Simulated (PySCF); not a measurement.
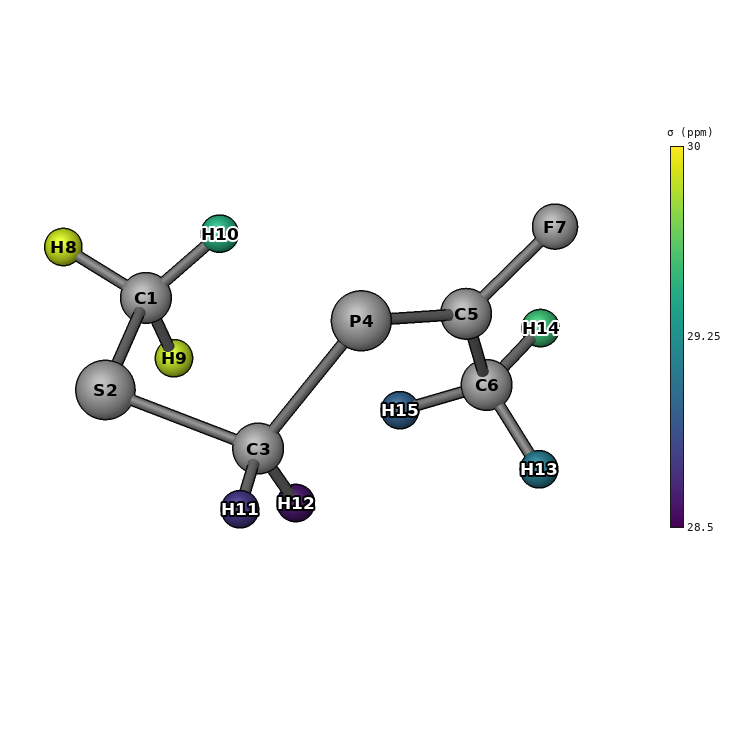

Atoms are coloured by their isotropic NMR shieldings (H only, the others grey). Geometry: an end point of a reaction path computed with GFN2-xTB. Properties computed with GIAO PBE0/pcSseg-1 NMR shielding, non-relativistic, gas phase (PySCF 2.14.0).

Q: Which H atom is the most shielded (lowest chemical shift)?

A: H8 (29.87 ppm).

Q: Which H atom is the least shielded (highest chemical shift)?

A: H12 (28.59 ppm).

Q: How wide is the range of H shifts?

A: 1.28 ppm.

Give the isotropic NMR shieldings of the H atoms atom by atom.

```csv
atom,σ (ppm)
H8,29.87
H9,29.85
H10,29.44
H11,28.75
H12,28.59
H13,29.11
H14,29.53
H15,28.96
```

Cost: the PBE0/pcSseg-1 NMR shielding run behind this (15 atoms in its input) needed 29 s of wall time on one thread (processor not recorded).
